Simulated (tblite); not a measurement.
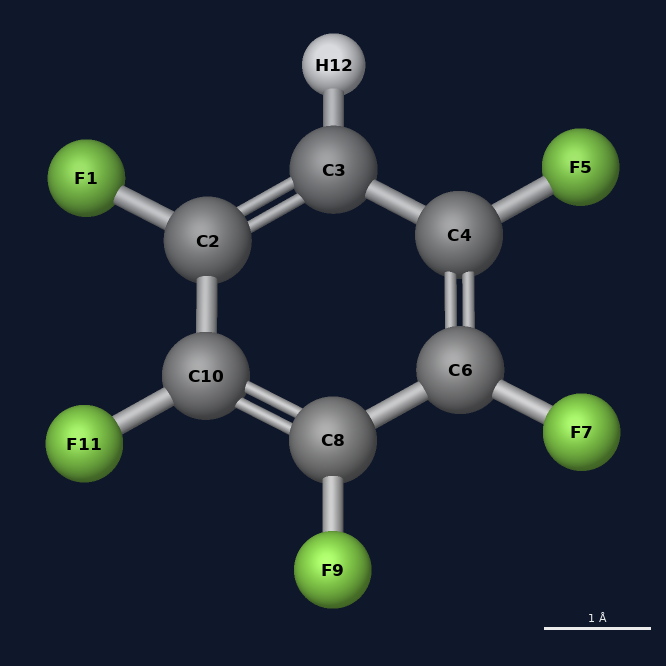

Orthographic view with a scale bar. The computed structure is the end point of a GFN2-xTB optimisation. A GFN2-xTB frequency run at this geometry shows a minimum.

Give an XYZ file in the frame of the picture: x to the right, y up, z towards the viewer, origin at the mean of the atomic positions.

```xyz
12
C6HF5
F   -2.34   1.22  -0.68
C   -1.19   0.63  -0.35
C    0.00   1.30  -0.55
C    1.19   0.69  -0.21
F    2.34   1.33  -0.41
C    1.20  -0.59   0.33
F    2.35  -1.18   0.66
C    0.00  -1.26   0.54
F    0.00  -2.49   1.06
C   -1.21  -0.65   0.19
F   -2.36  -1.29   0.39
H    0.00   2.30  -0.98
```

Time and hardware: the GFN2-xTB harmonic vibrations run behind this (12 atoms in its input) took 0.38 s of wall time on 2 threads of AMD EPYC 7R13, with a peak memory of 0.18 GiB. The host was shared, so the time is rough.
